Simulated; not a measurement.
# Tl₂Se: crystal structure

Tl₂Se, orthorhombic, space group Pmmn (No. 59), a = 4.296 Å, b = 7.560 Å and c = 6.893 Å. The picture shows the structure after relaxing cell and atoms with PBE.

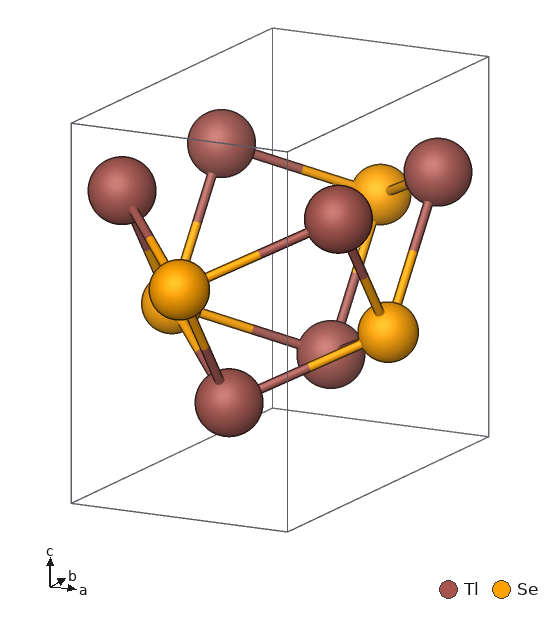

An atom on a face belongs half to this cell, one on an edge a quarter and one at a corner an eighth, since the neighbouring cells share it. That gives:

| element | place | drawn | share of each | atoms |
| --- | --- | --- | --- | --- |
| Tl | on a face | 4 | 1/2 | 2 |
| Tl | inside | 2 | 1 | 2 |
| Se | on a face | 4 | 1/2 | 2 |

So the cell holds 4 Tl and 2 Se, which is two formula units of Tl₂Se.

Its volume is 223.87 Å³ and the atoms in it weigh 975.46 u, so the density is 975.46 × 1.6605 / 223.87 = 7.24 g/cm³.

This arrangement was built for the calculation; it isn't taken from a measured crystal.

Run time: 35 s on 4 threads of Arm Neoverse V2, shared host (cell relaxation, PBE, Tl2Se, 6 atoms, k-mesh 8×4×6, cutoff 420 eV).
